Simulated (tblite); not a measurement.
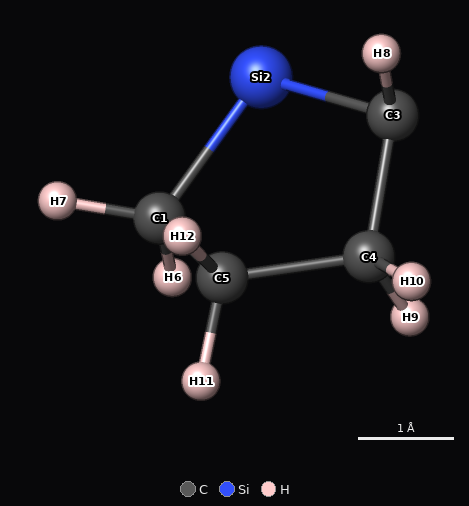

Fig. 1: The starting structure (ball-and-stick view, seen at a tilt; atoms are numbered from 1 in the order of the input). Bond lengths as drawn: C–C 1.52 to 1.56 Å, C–H 1.08 to 1.13 Å and C–Si 1.85 Å.

Run report: C4H7Si (charge +1), geometry relaxation (part 1 of 3)

- system: C4H7Si, charge +1
- method: GFN2-xTB geometry optimisation, gas phase (tblite 0.8.0)

## What the program printed
```
step      E/eV     max force
  0    -361.40356    2.269
  1    -361.52128    0.770
  2    -361.58105    0.995
  3    -361.65718    0.956
  4    -361.74936    0.987
  5    -361.82644    0.880
  6    -361.90289    0.833
  7    -361.98357    1.083
  8    -362.04616    0.839
  9    -362.08866    0.556
 10    -362.11995    0.501
 11    -362.15380    0.644
 12    -362.19838    0.718
 13    -362.23293    0.684
 14    -362.25803    0.931
 15    -362.28480    0.468
 16    -362.31259    0.480
 17    -362.33878    0.610
 18    -362.37996    0.657
 19    -362.41584    0.513
 20    -362.44430    0.445
 21    -362.47033    0.509
 22    -362.49009    0.628
 23    -362.50153    0.418
 24    -362.51223    0.203
 25    -362.51619    0.158
 26    -362.51802    0.155
 27    -362.52106    0.130
 28    -362.52239    0.080
 29    -362.52308    0.068
 30    -362.52354    0.058
 31    -362.52409    0.062
 32    -362.52450    0.047
 33    -362.52475    0.042
 34    -362.52495    0.041
 35    -362.52523    0.048
 36    -362.52562    0.064
 37    -362.52611    0.077
 38    -362.52662    0.076
 39    -362.52716    0.066
 40    -362.52772    0.062
 41    -362.52826    0.060
 42    -362.52871    0.058
 43    -362.52903    0.047
 44    -362.52922    0.028
 45    -362.52932    0.025
 46    -362.52937    0.017
 47    -362.52940    0.014
 48    -362.52943    0.012
 49    -362.52944    0.008
```

## Trajectory as extended XYZ (Å, eV, eV/Å), 50 frames, from step=0 to step=49
```
12
Properties=species:S:1:pos:R:3:forces:R:3 step=0 energy=-361.40356
C    -0.0568   -1.3706   -0.2232   -1.3600  -1.0160  -1.5060
Si   -0.6324    0.2174    0.5397    0.1710   0.4060   0.8320
C     0.8348    1.2720    0.1539    0.9340  -0.0940  -0.4090
C     1.5739    0.4315   -0.9034    0.0210   0.0000   1.6440
C     1.4075   -1.0739   -0.5206    0.0130  -0.2610  -0.4090
H    -0.6775   -1.4585   -1.1626    0.7190  -0.3080   0.3040
H    -0.2689   -2.2828    0.3365    0.2590  -0.0070   0.0070
H     1.4139    1.3857    1.0960   -0.1280   0.5290  -0.6800
H     1.1742    0.6037   -1.8887   -0.3590   0.0850  -0.2410
H     2.6288    0.6958   -0.9144    0.0540   0.0010   0.0800
H     1.7642   -1.7164   -1.3546   -0.3020   0.4910   0.3710
H     2.0137   -1.3204    0.3528   -0.0200   0.1740   0.0050
12
Properties=species:S:1:pos:R:3:forces:R:3 step=1 energy=-361.52128
C    -0.0763   -1.3851   -0.2447   -0.4050  -0.2350  -0.5570
Si   -0.6300    0.2232    0.5516    0.3590   0.0960   0.5730
C     0.8482    1.2706    0.1481    0.4070  -0.1270  -0.1660
C     1.5742    0.4315   -0.8799   -0.0040   0.0150   0.3170
C     1.4077   -1.0776   -0.5265   -0.4420  -0.1480   0.1360
H    -0.6672   -1.4629   -1.1583    0.1980  -0.4260  -0.4480
H    -0.2652   -2.2829    0.3366    0.1570  -0.1240   0.0300
H     1.4121    1.3933    1.0863    0.0440   0.6150  -0.4610
H     1.1691    0.6049   -1.8921   -0.0980  -0.0180   0.4450
H     2.6296    0.6958   -0.9132    0.0580  -0.0400   0.1440
H     1.7599   -1.7094   -1.3493   -0.1370   0.2860   0.0350
H     2.0134   -1.3179    0.3528   -0.1360   0.1060  -0.0490
12
Properties=species:S:1:pos:R:3:forces:R:3 step=2 energy=-361.58105
C    -0.0907   -1.3944   -0.2630    0.0850   0.0780   0.1890
Si   -0.6215    0.2269    0.5674    0.4260  -0.1240   0.3670
C     0.8608    1.2675    0.1428   -0.0670  -0.0800   0.0030
C     1.5742    0.4318   -0.8662    0.1420  -0.0990  -0.2150
C     1.3982   -1.0819   -0.5252   -0.4630  -0.0090   0.2300
H    -0.6599   -1.4734   -1.1667   -0.1400  -0.4570  -0.8730
H    -0.2608   -2.2856    0.3373    0.0810  -0.0740  -0.0410
H     1.4125    1.4088    1.0735    0.2240   0.6930  -0.2380
H     1.1655    0.6049   -1.8835   -0.0410  -0.0370   0.5460
H     2.6311    0.6949   -0.9098    0.0410  -0.1030   0.1610
H     1.7557   -1.7012   -1.3470   -0.0710   0.1760  -0.1080
H     2.0104   -1.3148    0.3518   -0.2150   0.0360  -0.0210
12
Properties=species:S:1:pos:R:3:forces:R:3 step=3 energy=-361.65718
C    -0.1084   -1.4061   -0.2819    0.3090   0.3590   0.5450
Si   -0.6025    0.2292    0.5949    0.4230  -0.3940   0.1090
C     0.8749    1.2623    0.1361   -0.5500   0.0300   0.2600
C     1.5781    0.4294   -0.8507    0.1860  -0.2360  -0.6140
C     1.3786   -1.0871   -0.5208   -0.2280   0.1260   0.1960
H    -0.6534   -1.4958   -1.1946   -0.2630  -0.4000  -0.8280
H    -0.2535   -2.2898    0.3367   -0.0380  -0.0520  -0.1040
H     1.4180    1.4427    1.0529    0.3960   0.8000  -0.0140
H     1.1593    0.6044   -1.8638    0.0070  -0.0430   0.4690
H     2.6336    0.6915   -0.9023    0.0970  -0.1800   0.1530
H     1.7485   -1.6869   -1.3457   -0.0340   0.0510  -0.2060
H     2.0021   -1.3104    0.3505   -0.3040  -0.0620   0.0350
12
Properties=species:S:1:pos:R:3:forces:R:3 step=4 energy=-361.74936
C    -0.1319   -1.4177   -0.3033    0.3360   0.4400   0.5410
Si   -0.5688    0.2248    0.6353    0.3250  -0.6580  -0.1650
C     0.8847    1.2565    0.1322   -0.7720   0.1250   0.5570
C     1.5865    0.4211   -0.8364    0.0940  -0.2320  -0.5800
C     1.3505   -1.0922   -0.5135    0.1700   0.2360  -0.0270
H    -0.6462   -1.5336   -1.2433   -0.1930  -0.2290  -0.3040
H    -0.2442   -2.2964    0.3339   -0.1910   0.0140  -0.2140
H     1.4330    1.5058    1.0234    0.4350   0.8850   0.0520
H     1.1500    0.6033   -1.8308    0.0300  -0.0210   0.1350
H     2.6398    0.6832   -0.8892    0.1530  -0.2640   0.1020
H     1.7372   -1.6657   -1.3466   -0.0220  -0.1040  -0.2370
H     1.9849   -1.3056    0.3498   -0.3640  -0.1920   0.1390
12
Properties=species:S:1:pos:R:3:forces:R:3 step=5 energy=-361.82644
C    -0.1514   -1.4235   -0.3192    0.2930   0.3030   0.2840
Si   -0.5330    0.2099    0.6705    0.1820  -0.7630  -0.3010
C     0.8836    1.2531    0.1382   -0.5010   0.1370   0.6670
C     1.5945    0.4105   -0.8278   -0.0860  -0.0140  -0.1310
C     1.3293   -1.0934   -0.5093    0.4470   0.2330  -0.2410
H    -0.6400   -1.5715   -1.2883   -0.0750  -0.0090   0.3070
H    -0.2391   -2.3021    0.3273   -0.2920   0.0660  -0.2970
H     1.4530    1.5795    0.9952    0.2570   0.8350  -0.1020
H     1.1414    0.6023   -1.8007    0.0250   0.0380  -0.2290
H     2.6484    0.6709   -0.8758    0.1160  -0.3030   0.0460
H     1.7259   -1.6477   -1.3505   -0.0150  -0.2390  -0.2070
H     1.9630   -1.3045    0.3519   -0.3510  -0.2860   0.2050
12
Properties=species:S:1:pos:R:3:forces:R:3 step=6 energy=-361.90289
C    -0.1642   -1.4243   -0.3303    0.2240   0.0340  -0.0950
Si   -0.4970    0.1823    0.6975    0.0450  -0.6490  -0.2820
C     0.8760    1.2522    0.1558   -0.0030   0.1290   0.5840
C     1.5992    0.4020   -0.8198   -0.2140   0.2680   0.3370
C     1.3181   -1.0906   -0.5103    0.5340   0.1040  -0.3440
H    -0.6353   -1.6061   -1.3223    0.0170   0.2320   0.8000
H    -0.2398   -2.3061    0.3156   -0.3170   0.0610  -0.3150
H     1.4750    1.6625    0.9658   -0.0560   0.6420  -0.3110
H     1.1338    0.6023   -1.7779    0.0340   0.1210  -0.4330
H     2.6580    0.6540   -0.8627   -0.0140  -0.2840   0.0050
H     1.7151   -1.6358   -1.3578    0.0150  -0.3250  -0.1450
H     1.9365   -1.3089    0.3577   -0.2640  -0.3330   0.1990
12
Properties=species:S:1:pos:R:3:forces:R:3 step=7 energy=-361.98357
C    -0.1661   -1.4212   -0.3368    0.1110  -0.3260  -0.4860
Si   -0.4651    0.1432    0.7125    0.0000  -0.2110  -0.0930
C     0.8660    1.2546    0.1848    0.4170   0.0470   0.2940
C     1.5993    0.4001   -0.8112   -0.2400   0.4360   0.6090
C     1.3197   -1.0852   -0.5172    0.3950  -0.1200  -0.2850
H    -0.6333   -1.6301   -1.3361    0.0550   0.4310   0.9920
H    -0.2480   -2.3082    0.2986   -0.2420  -0.0210  -0.2470
H     1.4933    1.7469    0.9359   -0.3740   0.3690  -0.4170
H     1.1291    0.6047   -1.7664    0.0770   0.2010  -0.3900
H     2.6657    0.6332   -0.8513   -0.1620  -0.1840  -0.0100
H     1.7071   -1.6340   -1.3684    0.0740  -0.3130  -0.0590
H     1.9077   -1.3206    0.3670   -0.1110  -0.3090   0.0920
12
Properties=species:S:1:pos:R:3:forces:R:3 step=8 energy=-362.04616
C    -0.1571   -1.4201   -0.3408    0.0430  -0.5150  -0.5510
Si   -0.4481    0.1129    0.7129    0.0730   0.2980   0.1480
C     0.8607    1.2583    0.2113    0.4220  -0.1370  -0.0600
C     1.5947    0.4070   -0.8033   -0.1510   0.3000   0.5330
C     1.3315   -1.0823   -0.5263    0.1150  -0.2710  -0.1380
H    -0.6353   -1.6324   -1.3234   -0.0100   0.4590   0.7020
H    -0.2600   -2.3093    0.2830   -0.1190  -0.1420  -0.1380
H     1.4978    1.8006    0.9155   -0.4580   0.2500  -0.3160
H     1.1299    0.6100   -1.7687    0.1260   0.2300  -0.1470
H     2.6668    0.6169   -0.8457   -0.2100  -0.0400   0.0080
H     1.7058   -1.6428   -1.3779    0.1350  -0.2000   0.0130
H     1.8887   -1.3353    0.3748    0.0320  -0.2300  -0.0540
12
Properties=species:S:1:pos:R:3:forces:R:3 step=9 energy=-362.08866
C    -0.1487   -1.4271   -0.3499    0.1060  -0.3080  -0.1090
Si   -0.4343    0.0987    0.7162    0.0750   0.3780   0.2250
C     0.8614    1.2577    0.2274    0.3260  -0.1190  -0.1830
C     1.5902    0.4149   -0.7925   -0.0390  -0.0140   0.2150
C     1.3397   -1.0849   -0.5333   -0.0920  -0.2810  -0.0410
H    -0.6384   -1.6268   -1.3070   -0.1860   0.3840   0.1680
H    -0.2698   -2.3130    0.2704   -0.0350  -0.2380  -0.0630
H     1.4940    1.8418    0.8979   -0.4670   0.1840  -0.2380
H     1.1331    0.6174   -1.7704    0.1640   0.2160   0.0940
H     2.6641    0.6056   -0.8415   -0.1590   0.0690   0.0450
H     1.7077   -1.6519   -1.3844    0.1880  -0.0980   0.0360
H     1.8765   -1.3490    0.3785    0.1180  -0.1730  -0.1490
12
Properties=species:S:1:pos:R:3:forces:R:3 step=10 energy=-362.11995
C    -0.1406   -1.4368   -0.3565    0.0990  -0.0070   0.3190
Si   -0.4226    0.0951    0.7234    0.0720   0.2470   0.1980
C     0.8677    1.2554    0.2356    0.0740  -0.0940  -0.2090
C     1.5867    0.4189   -0.7816    0.0950  -0.2880  -0.1180
C     1.3430   -1.0919   -0.5390   -0.1510  -0.1980   0.0480
H    -0.6449   -1.6164   -1.2947   -0.3190   0.3130  -0.2260
H    -0.2772   -2.3205    0.2602    0.0160  -0.2850  -0.0140
H     1.4828    1.8759    0.8804   -0.3720   0.1970  -0.1390
H     1.1385    0.6267   -1.7688    0.1650   0.1730   0.2460
H     2.6596    0.5989   -0.8372   -0.0530   0.1150   0.0790
H     1.7126   -1.6596   -1.3885    0.2110  -0.0370   0.0130
H     1.8698   -1.3620    0.3781    0.1630  -0.1380  -0.1970
12
Properties=species:S:1:pos:R:3:forces:R:3 step=11 energy=-362.15380
C    -0.1333   -1.4482   -0.3603   -0.0420   0.2310   0.5360
Si   -0.4051    0.0928    0.7383    0.0330   0.0330   0.1510
C     0.8765    1.2509    0.2417   -0.1330   0.0390  -0.1160
C     1.5853    0.4169   -0.7694    0.2100  -0.4680  -0.3900
C     1.3432   -1.1033   -0.5448   -0.1080  -0.0810   0.1000
H    -0.6567   -1.6022   -1.2878   -0.3410   0.2950  -0.3570
H    -0.2847   -2.3347    0.2478    0.0580  -0.2760   0.0090
H     1.4651    1.9253    0.8548   -0.3270   0.1170  -0.1310
H     1.1463    0.6402   -1.7606    0.1390   0.1020   0.3080
H     2.6548    0.5922   -0.8297    0.1060   0.1230   0.1060
H     1.7207   -1.6673   -1.3930    0.1930   0.0030  -0.0120
H     1.8634   -1.3792    0.3745    0.2110  -0.1170  -0.2020
12
Properties=species:S:1:pos:R:3:forces:R:3 step=12 energy=-362.19838
C    -0.1245   -1.4610   -0.3561   -0.3360   0.3820   0.4970
Si   -0.3851    0.0939    0.7589    0.0660  -0.2060   0.0850
C     0.8883    1.2463    0.2463   -0.4860  -0.0040  -0.0900
C     1.5867    0.4060   -0.7590    0.2740  -0.4670  -0.4710
C     1.3446   -1.1216   -0.5519   -0.0160   0.0740   0.1060
H    -0.6800   -1.5694   -1.2767   -0.2110   0.2740  -0.2540
H    -0.2943   -2.3599    0.2316    0.1090  -0.1690   0.0000
H     1.4285    1.9860    0.8183   -0.1640   0.0990  -0.0820
H     1.1612    0.6618   -1.7474    0.0630  -0.0240   0.2570
H     2.6495    0.5873   -0.8187    0.3490   0.0800   0.1240
H     1.7377   -1.6800   -1.3984    0.0890   0.0500  -0.0230
H     1.8628   -1.4060    0.3644    0.2620  -0.0880  -0.1480
12
Properties=species:S:1:pos:R:3:forces:R:3 step=13 energy=-362.23293
C    -0.1262   -1.4694   -0.3499   -0.4140   0.4090   0.3590
Si   -0.3602    0.0889    0.7845   -0.0200  -0.4430   0.0580
C     0.8919    1.2403    0.2500   -0.3230   0.2930   0.0340
C     1.5926    0.3890   -0.7520    0.2570  -0.2350  -0.2910
C     1.3445   -1.1380   -0.5577    0.0310   0.1400   0.0680
H    -0.7030   -1.5370   -1.2708   -0.0600   0.2570  -0.0330
H    -0.3012   -2.3868    0.2144    0.1250  -0.0080  -0.0520
H     1.3929    2.0559    0.7772   -0.2720  -0.2950  -0.2770
H     1.1751    0.6820   -1.7288    0.0090  -0.1290   0.1030
H     2.6519    0.5817   -0.8045    0.4430   0.0090   0.1280
H     1.7532   -1.6896   -1.4041   -0.0500   0.0680  -0.0050
H     1.8639   -1.4335    0.3533    0.2750  -0.0660  -0.0920
12
Properties=species:S:1:pos:R:3:forces:R:3 step=14 energy=-362.25803
C    -0.1297   -1.4664   -0.3275   -0.4000   0.2680  -0.0380
Si   -0.3604    0.0945    0.7925    0.1650  -0.4640   0.0410
C     0.8903    1.2407    0.2409   -0.7090  -0.4950  -0.3460
C     1.6015    0.3705   -0.7596    0.2050   0.1960   0.1760
C     1.3499   -1.1509   -0.5597    0.0310   0.1750   0.0100
H    -0.7278   -1.4845   -1.2517    0.1660   0.1280   0.2440
H    -0.3029   -2.4086    0.2069    0.1090   0.2180  -0.1230
H     1.3449    2.0596    0.7560    0.1620   0.2560   0.0050
H     1.1916    0.6962   -1.7222   -0.0650  -0.2280  -0.1000
H     2.6583    0.5888   -0.7974    0.4100  -0.1160   0.1250
H     1.7723   -1.7018   -1.4041   -0.2600   0.0820   0.0060
H     1.8875   -1.4546    0.3373    0.1860  -0.0210   0.0000
12
Properties=species:S:1:pos:R:3:forces:R:3 step=15 energy=-362.28480
C    -0.1416   -1.4621   -0.3247   -0.0970   0.1230  -0.0850
Si   -0.3456    0.0787    0.8064    0.0060  -0.4250   0.1450
C     0.8801    1.2363    0.2404   -0.2010  -0.0040  -0.2170
C     1.6092    0.3648   -0.7561    0.1350   0.3220   0.3110
C     1.3480   -1.1524   -0.5606    0.0240   0.1230   0.0210
H    -0.7326   -1.4755   -1.2525    0.1220   0.1410   0.2560
H    -0.3022   -2.4149    0.1978    0.0690   0.2620  -0.1410
H     1.3352    2.0925    0.7348   -0.1230  -0.2500  -0.2450
H     1.1940    0.6982   -1.7129   -0.0130  -0.2230  -0.1490
H     2.6700    0.5832   -0.7880    0.2580  -0.1300   0.1170
H     1.7715   -1.7010   -1.4067   -0.3060   0.0660   0.0150
H     1.8893   -1.4645    0.3335    0.1260  -0.0030  -0.0280
12
Properties=species:S:1:pos:R:3:forces:R:3 step=16 energy=-362.31259
C    -0.1532   -1.4504   -0.3193    0.2740  -0.1130  -0.1830
Si   -0.3427    0.0604    0.8126   -0.0680  -0.1380   0.3340
C     0.8630    1.2335    0.2308    0.1060   0.0950  -0.2240
C     1.6189    0.3674   -0.7539    0.0040   0.2820   0.3370
C     1.3472   -1.1468   -0.5580    0.0270   0.0680   0.0300
H    -0.7311   -1.4676   -1.2495    0.0170   0.1500   0.1530
H    -0.2973   -2.4090    0.1932    0.0110   0.1920  -0.1160
H     1.3302    2.0887    0.7259   -0.2330  -0.3160  -0.2770
H     1.1939    0.6899   -1.7126    0.0940  -0.1800  -0.1110
H     2.6859    0.5802   -0.7818    0.0460  -0.1020   0.1090
H     1.7626   -1.6971   -1.4065   -0.3070   0.0500   0.0010
H     1.8982   -1.4658    0.3304    0.0300   0.0120  -0.0530
12
Properties=species:S:1:pos:R:3:forces:R:3 step=17 energy=-362.33878
C    -0.1584   -1.4425   -0.3117    0.4670  -0.2330  -0.3150
Si   -0.3355    0.0405    0.8318   -0.0690   0.1300   0.4890
C     0.8467    1.2285    0.2153    0.2240   0.1290  -0.1320
C     1.6309    0.3687   -0.7456   -0.0920   0.1810   0.2200
C     1.3484   -1.1460   -0.5566    0.0580   0.0560   0.0280
H    -0.7397   -1.4394   -1.2381    0.0070   0.1120   0.1000
H    -0.2947   -2.4096    0.1811   -0.0280   0.1220  -0.0870
H     1.3050    2.0972    0.7006   -0.2740  -0.3510  -0.2960
H     1.2023    0.6855   -1.7094    0.1990  -0.1710  -0.0460
H     2.7034    0.5752   -0.7692   -0.1180  -0.0730   0.1130
H     1.7551   -1.6974   -1.4079   -0.3150   0.0600  -0.0390
H     1.9120   -1.4772    0.3210   -0.0590   0.0380  -0.0340
```

Time and hardware: the GFN2-xTB geometry optimisation behind this (12 atoms in its input) took 0.24 s of wall time on one thread of Arm Neoverse V1. The host was shared, so the time is rough.
